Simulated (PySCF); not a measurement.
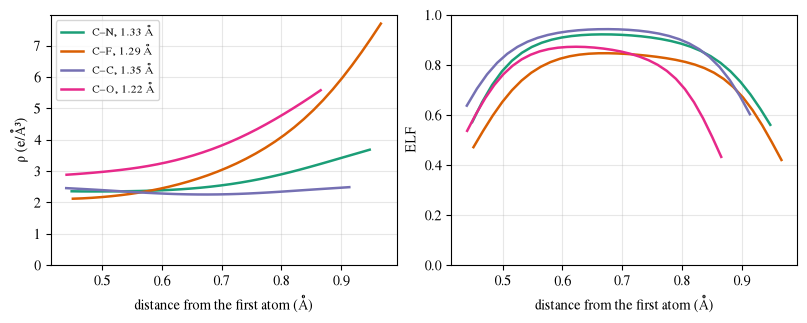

C₅H₄F₃NO (SMILES NC(=O)[CH+][CH]C(F)=C(F)F) (charge +1, doublet). Total electron density and ELF along straight lines between neighbouring atoms. The curves leave out the atomic cores.

Geometry: GFN2-xTB.

The calculation used UKS B3LYP, pcH-1 on C F H N O, non-relativistic, mean-field spin-orbit, GIAO in PySCF.

```xyz
14

N     2.9830    0.5785    0.0860
C     1.9469   -0.1966   -0.2233
O     2.0228   -1.2920   -0.7438
C     0.5997    0.3645    0.1286
C    -0.5259   -0.3378   -0.1401
C    -1.8307    0.1500    0.1668
F    -1.9495    1.3367    0.7391
C    -2.9960   -0.5393   -0.0945
F    -4.1746   -0.1016    0.1888
F    -3.0029   -1.7082   -0.6507
H     3.9167    0.2429   -0.1192
H     2.8896    1.4801    0.5282
H     0.5752    1.3342    0.6095
H    -0.4550   -1.3118   -0.6119
```

**What kind of bonding do the profiles show?**

C–N (1.33 Å): ρ is about 2.5 e/Å³ halfway; the ELF peaks at about 0.90 between the atoms: a covalent bond.
C–F (1.29 Å): ρ at the midpoint is about 2.7 e/Å³; the ELF peaks at about 0.85 between the atoms; a shared but strongly polarised pair.
C–C (1.35 Å): the density is about 2.3 e/Å³ at the midpoint; the ELF peaks at about 0.95 between the atoms (localised, covalent bonding).
C–O (1.22 Å): the density is about 3.3 e/Å³ at the midpoint; the ELF peaks at about 0.85 between the atoms; a short, multiple covalent bond.

Time and hardware: the PySCF run behind this (14 atoms in its input) needed 1.8 min (wall time) on one thread of Arm Neoverse V1, with a peak memory of 1.1 GiB. The host was shared with other jobs, which can slow a run.
